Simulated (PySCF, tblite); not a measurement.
**C2H6AsGa: dynamics, then NMR shifts on frames**

How do NMR shifts of C2H6AsGa (`C#[C][GaH2-][AsH3+]`) change as the atoms move?

Computed with tblite 0.8.0 and PySCF 2.14.0, with density-fitted response routines of our own, on a single molecule in the gas phase. Atoms count from 0, in the outputs and in this text.

### Step 1. The starting structure

10 atoms, charge 0, multiplicity 1; geometry from: GFN2-xTB.

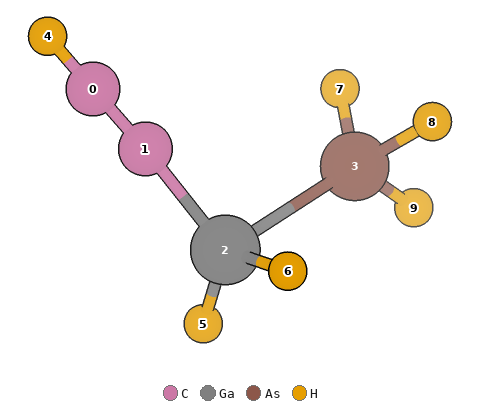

The starting geometry (carbon pink, gallium grey, arsenic brown, hydrogen amber), atoms numbered.

### Step 2. Dynamics with GFN2-xTB

What the job is given:

```
{"job": {"kind": "md", "xc": "GFN2-xTB", "basis": "xTB", "temperature": 200, "steps": 2000, "every": 50, "frames": 5}, "charge": 0, "multiplicity": 1}
C      2.619073    -1.050557    -0.576322
C      1.817336    -0.173268    -0.350615
Ga     0.591694     1.311545    -0.018519
As    -1.718987    -0.222808     0.278263
H      3.311201    -1.823704    -0.772254
H      0.089797     2.145383    -1.235181
H      0.536054     1.929767     1.411659
H     -1.939416    -1.579988    -0.301941
H     -2.179960    -0.701877     1.615177
H     -3.117910     0.170162    -0.072794
```

Method: GFN2-xTB Langevin dynamics, gas phase.

Started as:

```bash
OMP_NUM_THREADS=1 python probes_run.py task.json out
```

The driver reads the jobs from task.json and runs them one after another.

The log of the run:

```text
t/fs     T/K      E/eV
    0.0   169.5   -293.52702
   25.0   112.5   -293.41855
   50.0   196.2   -293.43576
   75.0   174.9   -293.41469
  100.0   156.6   -293.37651
  125.0   136.3   -293.34389
  150.0   140.0   -293.35836
  175.0   199.0   -293.44101
  200.0   188.7   -293.35148
  225.0   256.5   -293.28456
  250.0   292.4   -293.34776
  275.0   269.2   -293.32415
  300.0   169.7   -293.21913
  325.0   233.7   -293.30695
  350.0   150.5   -293.17896
  375.0   181.0   -293.32592
  400.0   106.3   -293.23644
  425.0   187.0   -293.38262
  450.0   209.3   -293.41210
  475.0   187.0   -293.32280
  500.0   107.1   -293.29033
  525.0   234.9   -293.36656
  550.0   275.0   -293.42244
  575.0   178.6   -293.34317
  600.0   280.1   -293.33968
  625.0   239.9   -293.27740
  650.0   217.7   -293.32137
  675.0   235.9   -293.36558
  700.0   218.8   -293.44399
  725.0   157.0   -293.41461
  750.0   142.5   -293.41901
  775.0   173.1   -293.39661
  800.0   147.3   -293.42147
  825.0   226.6   -293.41714
  850.0   143.5   -293.29782
  875.0   176.0   -293.30634
  900.0   199.9   -293.32672
  925.0   314.3   -293.37327
  950.0   230.5   -293.33407
  975.0   177.5   -293.27901
 1000.0   158.5   -293.22191
```

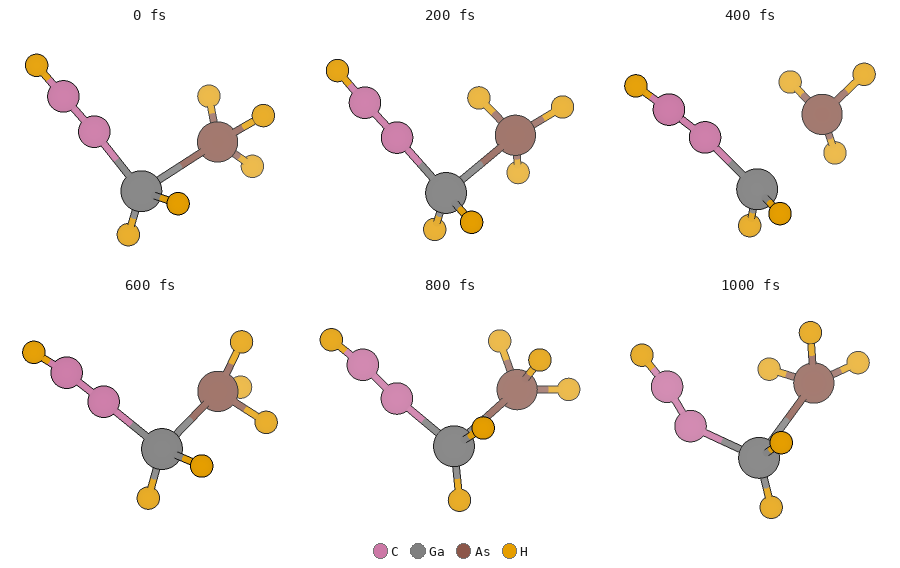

Frames of the run.

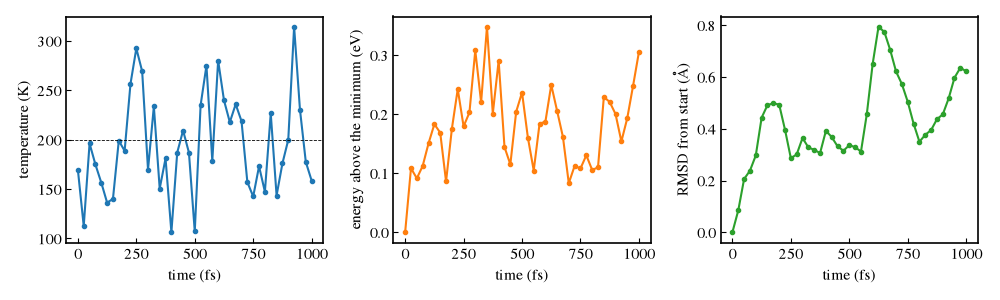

Temperature, potential energy and distance from the start.

Positions (Å) and forces (eV/Å) at 1000 fs:

```xyz
10

C     1.819   -0.454   -1.133    1.113   -2.190   -0.701
C     1.321    0.585   -0.839   -1.456    2.310    1.476
Ga    0.180    1.557    0.515    0.255   -0.149   -0.555
As   -1.684   -0.657    0.519    0.688    0.601   -0.190
H     2.315   -1.302   -1.511    0.145   -0.128   -0.175
H    -0.778    2.584   -0.245    0.076   -0.042    0.435
H     0.667    1.538    2.059   -0.256    0.073   -0.500
H    -1.307   -1.254   -0.831   -0.444   -0.058    0.541
H    -1.021   -1.747    1.270    0.139   -0.140   -0.030
H    -2.989   -1.319    0.728   -0.260   -0.277   -0.301
```

### Step 3. NMR shieldings: 250 fs, PBE0/pcSseg-1

What the job is given:

```
{"job": {"kind": "nmr", "xc": "PBE0", "basis": "pcSseg-1", "pop": false}, "charge": 0, "multiplicity": 1}
C      2.596800    -0.753900    -0.715700
C      1.753300     0.024100    -0.321500
Ga     0.308600     1.270400     0.115400
As    -1.573200    -0.537300     0.298200
H      3.345000    -1.439700    -1.031600
H     -0.282800     2.183400    -0.993500
H      0.276100     1.724000     1.610000
H     -1.569600    -1.651400    -0.774900
H     -2.671500    -1.167300     0.955000
H     -2.679300     0.097200    -0.483500
```

Level: GIAO PBE0/pcSseg-1 NMR shielding, non-relativistic, gas phase.

The log of the run:

```text
coarse grid: 39944 points
cycle   1  E = -4239.2519582336  dE = -1.162e+00  |g| = 1.221e+00  |ddm| = 3.101e+00
cycle   2  E = -4239.2004071527  dE =  5.155e-02  |g| = 1.276e+00  |ddm| = 1.404e+00
cycle   3  E = -4239.3597806938  dE = -1.594e-01  |g| = 1.565e-01  |ddm| = 8.670e-01
cycle   4  E = -4239.3617784503  dE = -1.998e-03  |g| = 8.013e-02  |ddm| = 1.333e-01
cycle   5  E = -4239.3630396184  dE = -1.261e-03  |g| = 2.787e-02  |ddm| = 6.433e-02
cycle   6  E = -4239.3632255736  dE = -1.860e-04  |g| = 2.999e-03  |ddm| = 1.927e-02
cycle   7  E = -4239.3632266034  dE = -1.030e-06  |g| = 9.223e-04  |ddm| = 3.643e-03
final grid: 81016 points
cycle   8  E = -4239.3631685523  dE = -2.367e-09  |g| = 1.118e-03  |ddm| = 2.911e-03
cycle   9  E = -4239.3631683439  dE =  2.084e-07  |g| = 1.533e-03  |ddm| = 2.713e-03
cycle  10  E = -4239.3631688428  dE = -4.990e-07  |g| = 3.820e-04  |ddm| = 1.444e-03
cycle  11  E = -4239.3631688789  dE = -3.606e-08  |g| = 5.003e-05  |ddm| = 2.706e-04
cycle  12  E = -4239.3631688795  dE = -5.930e-10  |g| = 4.738e-06  |ddm| = 3.954e-05
converged SCF energy = -4239.3631688795

GIAO shielding tensors (ppm)
atom      isotropic    diamagn.    paramagn.     s11        s22        s33       span
  0 C       79.476     259.961    -180.485     -4.489     -2.937    245.853    250.342
  1 C       87.335     264.350    -177.015    -15.726    -10.423    288.153    303.879
  2 Ga    1523.699    2634.605   -1110.906   1461.284   1512.439   1597.375    136.090
  3 As    1997.702    2876.850    -879.148   1873.734   1948.498   2170.874    297.140
  4 H       29.486      32.495      -3.009     24.262     24.404     39.791     15.529
  5 H       26.780      26.899      -0.118     19.847     22.883     37.611     17.764
  6 H       26.847      26.436       0.412     20.350     22.829     37.363     17.014
  7 H       28.206      28.233      -0.027     20.816     22.670     41.132     20.317
  8 H       29.746      29.276       0.470     21.543     22.187     45.509     23.966
  9 H       28.916      28.988      -0.072     21.210     23.484     42.055     20.844
```

Wall time 12 s (1 thread of Intel Xeon Platinum 8488C, shared host); peak memory 0.8 GiB.

Shifts follow as δ = σ(reference) − σ, with reference shieldings (ppm) from runs at the same level and on the same kind of geometry: 1H TMS 31.72, 13C TMS 186.9, 75As AsH3 1989. The references are single molecules in the gas phase. Shifts against hydride references such as AlH4− lie on their own scale. Each atom is listed at this fixed geometry, with no averaging over motion; a spectrum would average atoms that exchange fast.

| atoms | environment | σ (ppm) | δ (ppm) |
| --- | --- | --- | --- |
| C0 | terminal alkyne carbon | 79.5 | 107.4 |
| C1 | alkyne carbon | 87.3 | 99.6 |
| H5 | hydrogen on a Ga bonded to C, As | 26.78 | 4.94 |
| H6 | hydrogen on a Ga bonded to C, As | 26.85 | 4.87 |
| H7 | hydrogen on an arsenic bonded to Ga | 28.21 | 3.51 |
| H9 | hydrogen on an arsenic bonded to Ga | 28.92 | 2.80 |
| H4 | hydrogen on a terminal alkyne carbon | 29.49 | 2.23 |
| H8 | hydrogen on an arsenic bonded to Ga | 29.75 | 1.97 |
| Ga2 | Ga bonded to C, As, 2 H | 1524 | – |
| As3 | arsenic bonded to Ga, 3 H | 1998 | -9 |

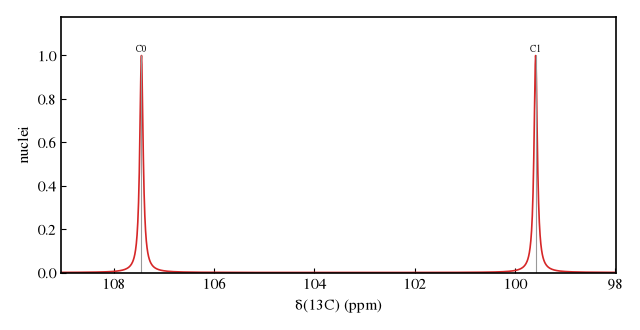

13C lines at the computed shifts, without couplings. Lines are broadened to a width of 0.08 ppm (Lorentzian).

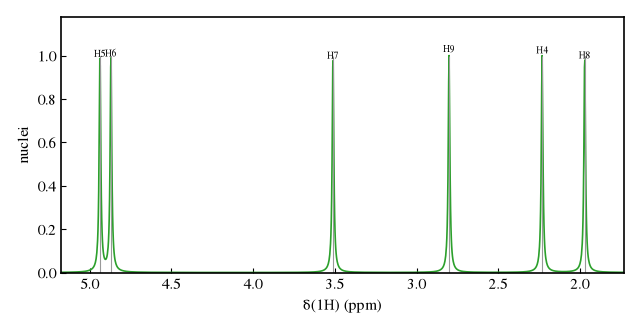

1H lines at the computed shifts, without couplings. Lines are broadened to a width of 0.01 ppm (Lorentzian).

### Step 4. Nuclear shieldings: 425 fs, PBE0/pcSseg-1

What the job is given:

```
{"job": {"kind": "nmr", "xc": "PBE0", "basis": "pcSseg-1", "pop": false}, "charge": 0, "multiplicity": 1}
C      2.861600    -0.582000    -0.285600
C      1.823000     0.068600    -0.284400
Ga     0.345700     1.393100     0.116900
As    -1.712100    -0.821300     0.270000
H      3.698200    -1.228700    -0.237000
H     -0.577300     1.804000    -1.096200
H      0.100000     2.031900     1.518200
H     -1.516100    -1.686600    -0.925800
H     -2.578700    -1.897200     0.855800
H     -2.886400    -0.210400    -0.429800
```

Level: GIAO PBE0/pcSseg-1 NMR shielding, non-relativistic, gas phase.

The log of the run:

```text
coarse grid: 39944 points
cycle   1  E = -4239.2602406699  dE = -1.340e+00  |g| = 1.207e+00  |ddm| = 2.995e+00
cycle   2  E = -4239.2069515741  dE =  5.329e-02  |g| = 1.261e+00  |ddm| = 1.313e+00
cycle   3  E = -4239.3643198929  dE = -1.574e-01  |g| = 1.508e-01  |ddm| = 8.168e-01
cycle   4  E = -4239.3666717248  dE = -2.352e-03  |g| = 5.321e-02  |ddm| = 1.134e-01
cycle   5  E = -4239.3669749232  dE = -3.032e-04  |g| = 2.836e-02  |ddm| = 4.651e-02
cycle   6  E = -4239.3671825103  dE = -2.076e-04  |g| = 3.166e-03  |ddm| = 1.935e-02
cycle   7  E = -4239.3671838386  dE = -1.328e-06  |g| = 8.579e-04  |ddm| = 3.673e-03
final grid: 81016 points
cycle   8  E = -4239.3671772405  dE = -1.334e-08  |g| = 1.055e-03  |ddm| = 2.707e-03
cycle   9  E = -4239.3671771656  dE =  7.484e-08  |g| = 1.329e-03  |ddm| = 2.360e-03
cycle  10  E = -4239.3671774577  dE = -2.921e-07  |g| = 2.307e-04  |ddm| = 1.194e-03
cycle  11  E = -4239.3671774710  dE = -1.323e-08  |g| = 4.521e-05  |ddm| = 1.705e-04
cycle  12  E = -4239.3671774716  dE = -5.857e-10  |g| = 3.054e-06  |ddm| = 4.293e-05
converged SCF energy = -4239.3671774716

GIAO shielding tensors (ppm)
atom      isotropic    diamagn.    paramagn.     s11        s22        s33       span
  0 C       77.486     261.643    -184.156    -10.143     -2.762    245.364    255.507
  1 C       84.591     264.716    -180.125    -23.227     -8.998    285.999    309.226
  2 Ga    1444.466    2635.419   -1190.953   1302.081   1482.982   1548.334    246.253
  3 As    1948.910    2876.205    -927.295   1878.734   1971.088   1996.908    118.174
  4 H       29.411      32.961      -3.549     24.150     24.465     39.619     15.469
  5 H       26.208      27.227      -1.019     19.387     23.999     35.238     15.850
  6 H       25.957      26.583      -0.626     19.788     22.111     35.973     16.185
  7 H       29.172      29.611      -0.439     22.042     23.722     41.751     19.709
  8 H       28.902      27.813       1.089     21.493     22.383     42.830     21.337
  9 H       29.167      28.616       0.551     21.799     23.538     42.164     20.365
```

It took 12 s on 1 thread of Intel Xeon Platinum 8488C, shared host; peak memory 0.74 GiB.

This run: σ C0 77.5, C1 84.6, Ga2 1444, As3 1949, H6 25.96, H5 26.21 ppm.

### Step 5. NMR shieldings: 625 fs, PBE0/pcSseg-1

What the job is given:

```
{"job": {"kind": "nmr", "xc": "PBE0", "basis": "pcSseg-1", "pop": false}, "charge": 0, "multiplicity": 1}
C      2.781000    -0.755300    -0.525000
C      1.842300    -0.126300    -0.040200
Ga     0.463000     1.149300     0.365700
As    -1.575800    -0.682100     0.344500
H      3.442000    -1.460900    -0.994100
H     -0.021000     2.087500    -0.717000
H      0.162400     1.341800     1.989500
H     -3.013300    -1.000000     0.037600
H     -1.396600    -1.897300     1.165400
H     -1.844000     0.137400     1.548400
```

Method: GIAO PBE0/pcSseg-1 NMR shielding, non-relativistic, gas phase.

The log of the run:

```text
coarse grid: 39944 points
cycle   1  E = -4239.2539934866  dE = -1.220e+00  |g| = 1.213e+00  |ddm| = 3.048e+00
cycle   2  E = -4239.2028909659  dE =  5.110e-02  |g| = 1.265e+00  |ddm| = 1.317e+00
cycle   3  E = -4239.3575529961  dE = -1.547e-01  |g| = 1.629e-01  |ddm| = 8.268e-01
cycle   4  E = -4239.3590688029  dE = -1.516e-03  |g| = 1.009e-01  |ddm| = 1.396e-01
cycle   5  E = -4239.3613454051  dE = -2.277e-03  |g| = 2.764e-02  |ddm| = 7.798e-02
cycle   6  E = -4239.3615138958  dE = -1.685e-04  |g| = 3.013e-03  |ddm| = 1.865e-02
cycle   7  E = -4239.3615150062  dE = -1.110e-06  |g| = 8.739e-04  |ddm| = 3.866e-03
final grid: 81016 points
cycle   8  E = -4239.3614721187  dE =  4.615e-09  |g| = 1.058e-03  |ddm| = 2.648e-03
cycle   9  E = -4239.3614718938  dE =  2.250e-07  |g| = 1.506e-03  |ddm| = 2.455e-03
cycle  10  E = -4239.3614723377  dE = -4.440e-07  |g| = 4.217e-04  |ddm| = 1.348e-03
cycle  11  E = -4239.3614723821  dE = -4.436e-08  |g| = 4.183e-05  |ddm| = 2.938e-04
cycle  12  E = -4239.3614723825  dE = -4.429e-10  |g| = 3.335e-06  |ddm| = 3.865e-05
converged SCF energy = -4239.3614723825

GIAO shielding tensors (ppm)
atom      isotropic    diamagn.    paramagn.     s11        s22        s33       span
  0 C       74.683     264.209    -189.526    -13.944     -2.333    240.325    254.268
  1 C       81.829     263.040    -181.211    -28.906    -14.613    289.006    317.911
  2 Ga    1477.486    2635.968   -1158.482   1406.496   1487.430   1538.533    132.037
  3 As    1934.500    2877.732    -943.232   1835.033   1883.012   2085.455    250.422
  4 H       28.732      32.432      -3.700     23.569     24.026     38.601     15.031
  5 H       26.708      27.558      -0.849     20.066     22.526     37.532     17.466
  6 H       25.592      26.457      -0.865     18.804     23.779     34.193     15.389
  7 H       28.593      27.933       0.660     20.821     22.373     42.585     21.764
  8 H       29.178      29.530      -0.351     21.358     23.774     42.403     21.046
  9 H       28.052      29.114      -1.063     19.016     25.480     39.659     20.643
```

It took 12 s on 1 thread of Intel Xeon Platinum 8488C, shared host; peak memory 0.82 GiB.

Key values: σ C0 74.7, C1 81.8, Ga2 1477, As3 1934, H6 25.59, H5 26.71 ppm.

### Step 6. NMR shieldings: 800 fs, PBE0/pcSseg-1

What the job is given:

```
{"job": {"kind": "nmr", "xc": "PBE0", "basis": "pcSseg-1", "pop": false}, "charge": 0, "multiplicity": 1}
C      2.407600    -0.903500    -0.790600
C      1.626300    -0.031400    -0.406000
Ga     0.569100     1.295000     0.563900
As    -1.603800    -0.489900     0.502800
H      3.187400    -1.524400    -1.080100
H     -0.099200     2.496600    -0.113700
H      0.816800     1.160300     2.099400
H     -1.501900    -1.872400    -0.031600
H     -1.274400    -0.945900     1.888300
H     -3.069900    -0.624000     0.785700
```

Method: GIAO PBE0/pcSseg-1 NMR shielding, non-relativistic, gas phase.

The log of the run:

```text
coarse grid: 39944 points
cycle   1  E = -4239.2650441810  dE = -1.249e+00  |g| = 1.210e+00  |ddm| = 3.044e+00
cycle   2  E = -4239.2158881295  dE =  4.916e-02  |g| = 1.259e+00  |ddm| = 1.312e+00
cycle   3  E = -4239.3678127274  dE = -1.519e-01  |g| = 1.511e-01  |ddm| = 8.210e-01
cycle   4  E = -4239.3697239795  dE = -1.911e-03  |g| = 6.899e-02  |ddm| = 1.177e-01
cycle   5  E = -4239.3705301949  dE = -8.062e-04  |g| = 2.965e-02  |ddm| = 5.807e-02
cycle   6  E = -4239.3707485158  dE = -2.183e-04  |g| = 3.010e-03  |ddm| = 1.988e-02
cycle   7  E = -4239.3707495837  dE = -1.068e-06  |g| = 8.964e-04  |ddm| = 3.683e-03
final grid: 81016 points
cycle   8  E = -4239.3707592856  dE =  6.637e-09  |g| = 1.081e-03  |ddm| = 2.540e-03
cycle   9  E = -4239.3707591233  dE =  1.623e-07  |g| = 1.455e-03  |ddm| = 2.489e-03
cycle  10  E = -4239.3707595208  dE = -3.975e-07  |g| = 3.721e-04  |ddm| = 1.319e-03
cycle  11  E = -4239.3707595555  dE = -3.473e-08  |g| = 4.437e-05  |ddm| = 2.585e-04
cycle  12  E = -4239.3707595561  dE = -5.293e-10  |g| = 3.161e-06  |ddm| = 4.130e-05
converged SCF energy = -4239.3707595561

GIAO shielding tensors (ppm)
atom      isotropic    diamagn.    paramagn.     s11        s22        s33       span
  0 C       72.707     258.693    -185.986    -12.662     -6.307    237.090    249.752
  1 C       81.913     265.126    -183.213    -24.573    -18.533    288.846    313.419
  2 Ga    1474.176    2635.631   -1161.455   1351.494   1488.623   1582.411    230.918
  3 As    1919.753    2877.191    -957.437   1828.337   1888.539   2042.385    214.048
  4 H       29.759      33.115      -3.356     24.490     24.916     39.870     15.380
  5 H       26.800      26.974      -0.174     19.897     22.841     37.661     17.765
  6 H       26.418      27.398      -0.980     19.991     22.758     36.504     16.513
  7 H       28.993      29.575      -0.582     21.251     23.621     42.107     20.856
  8 H       28.522      29.250      -0.728     21.172     24.060     40.334     19.162
  9 H       28.704      27.953       0.750     21.050     22.173     42.888     21.838
```

Run time: 12 s. Hardware: 1 thread of Intel Xeon Platinum 8488C, shared host; peak memory 0.82 GiB.

Key values: σ C0 72.7, C1 81.9, Ga2 1474, As3 1920, H6 26.42, H5 26.80 ppm.

### Step 7. NMR shieldings: 1000 fs, PBE0/pcSseg-1

What the job is given:

```
{"job": {"kind": "nmr", "xc": "PBE0", "basis": "pcSseg-1", "pop": false}, "charge": 0, "multiplicity": 1}
C      1.819200    -0.453700    -1.132600
C      1.320500     0.584500    -0.839100
Ga     0.179800     1.556900     0.515500
As    -1.684400    -0.656600     0.518900
H      2.314600    -1.302400    -1.511000
H     -0.778500     2.584500    -0.244800
H      0.667000     1.537700     2.059200
H     -1.307000    -1.253800    -0.830700
H     -1.020700    -1.747300     1.270100
H     -2.988500    -1.318900     0.727600
```

Method: GIAO PBE0/pcSseg-1 NMR shielding, non-relativistic, gas phase.

The log of the run:

```text
coarse grid: 39944 points
cycle   1  E = -4239.2458288989  dE = -1.260e+00  |g| = 1.220e+00  |ddm| = 2.973e+00
cycle   2  E = -4239.1804802528  dE =  6.535e-02  |g| = 1.287e+00  |ddm| = 1.359e+00
cycle   3  E = -4239.3572694413  dE = -1.768e-01  |g| = 1.664e-01  |ddm| = 8.574e-01
cycle   4  E = -4239.3599092059  dE = -2.640e-03  |g| = 9.175e-02  |ddm| = 1.507e-01
cycle   5  E = -4239.3617299085  dE = -1.821e-03  |g| = 2.669e-02  |ddm| = 7.628e-02
cycle   6  E = -4239.3618951385  dE = -1.652e-04  |g| = 3.029e-03  |ddm| = 1.849e-02
cycle   7  E = -4239.3618959348  dE = -7.963e-07  |g| = 9.442e-04  |ddm| = 3.513e-03
final grid: 81016 points
cycle   8  E = -4239.3618748620  dE = -7.385e-10  |g| = 1.160e-03  |ddm| = 2.561e-03
cycle   9  E = -4239.3618746953  dE =  1.667e-07  |g| = 1.535e-03  |ddm| = 2.513e-03
cycle  10  E = -4239.3618751291  dE = -4.338e-07  |g| = 3.196e-04  |ddm| = 1.330e-03
cycle  11  E = -4239.3618751547  dE = -2.562e-08  |g| = 3.919e-05  |ddm| = 2.431e-04
cycle  12  E = -4239.3618751552  dE = -4.366e-10  |g| = 2.365e-06  |ddm| = 3.705e-05
converged SCF energy = -4239.3618751552

GIAO shielding tensors (ppm)
atom      isotropic    diamagn.    paramagn.     s11        s22        s33       span
  0 C       76.255     259.913    -183.658    -14.831      1.476    242.121    256.951
  1 C       81.348     269.015    -187.668    -28.689     -5.728    278.460    307.150
  2 Ga    1486.679    2636.199   -1149.520   1405.717   1504.407   1549.913    144.196
  3 As    1863.560    2879.018   -1015.457   1746.638   1884.124   1959.920    213.282
  4 H       29.998      32.803      -2.806     24.523     25.358     40.112     15.589
  5 H       26.012      26.682      -0.671     20.109     22.069     35.858     15.749
  6 H       25.439      26.486      -1.047     19.789     21.719     34.808     15.019
  7 H       27.925      29.987      -2.061     20.189     24.136     39.451     19.262
  8 H       28.856      30.958      -2.102     21.663     23.877     41.027     19.364
  9 H       28.510      28.857      -0.347     20.973     21.637     42.921     21.948
```

Run time: 12 s. Hardware: 1 thread of Intel Xeon Platinum 8488C, shared host; peak memory 0.83 GiB.

This run: σ C0 76.3, C1 81.3, Ga2 1487, As3 1864, H6 25.44, H5 26.01 ppm.

### Step 8. Side by side: NMR shifts

Shifts (ppm) of some atoms, chosen among heavy atoms and hydrogens apart, with basis size and wall time:

| frame | C0 | C1 | H6 | H7 | H4 | H8 | As3 | functions | time |
| --- | --- | --- | --- | --- | --- | --- | --- | --- | --- |
| 250 fs | 107.4 | 99.6 | 4.87 | 3.51 | 2.23 | 1.97 | -9 | 146 | 12 s |
| 425 fs | 109.4 | 102.3 | 5.76 | 2.55 | 2.31 | 2.82 | 40 | 146 | 12 s |
| 625 fs | 112.2 | 105.1 | 6.12 | 3.12 | 2.99 | 2.54 | 54 | 146 | 12 s |
| 800 fs | 114.2 | 105.0 | 5.30 | 2.72 | 1.96 | 3.19 | 69 | 146 | 12 s |
| 1000 fs | 110.7 | 105.6 | 6.28 | 3.79 | 1.72 | 2.86 | 125 | 146 | 12 s |

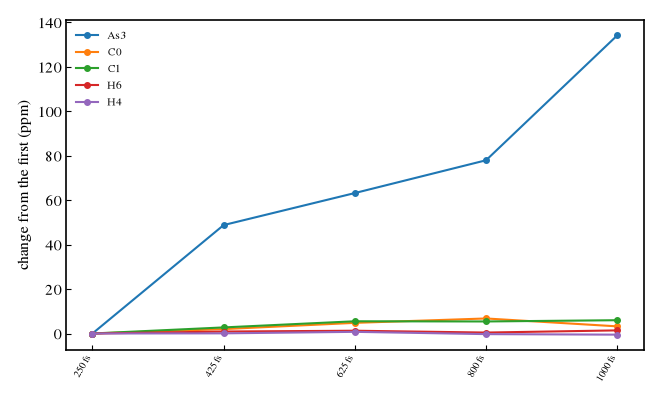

How five of the tabulated atoms move from run to run.

### Step 9. Summary of results

```
                                        quantity                                   value
                                      thermostat                                   200 K
                   mean temperature, second half                                   202 K
         mean potential energy above the minimum                                 0.18 eV
  13C shifts against TMS (PBE0/pcSseg-1, 250 fs)                         107.4, 99.6 ppm
   1H shifts against TMS (PBE0/pcSseg-1, 250 fs)  4.94, 4.87, 3.51, 2.80, 2.23, 1.97 ppm
75As shifts against AsH3 (PBE0/pcSseg-1, 250 fs)                                  -9 ppm
        shieldings of Ga (PBE0/pcSseg-1, 250 fs)                          Ga2 1523.7 ppm
                       range of the shift of As3                           -9 to 125 ppm
```

What this shows: In the second half the potential energy averages 0.18 eV above the minimum; equipartition over 24 harmonic modes at 200 K would give 0.21 eV. With 10 atoms the temperature swings widely (106 to 314 K). Shifts at one fixed geometry are not the observed spectrum, which averages over the motion. Among the atoms with a shift in every run: In ppm, As3 moves most: its shift spreads over 134 ppm, from -9 (250 fs) to 125 (1000 fs). Spin-orbit coupling is left out, which matters for shieldings and couplings at and beside the heavy atoms.
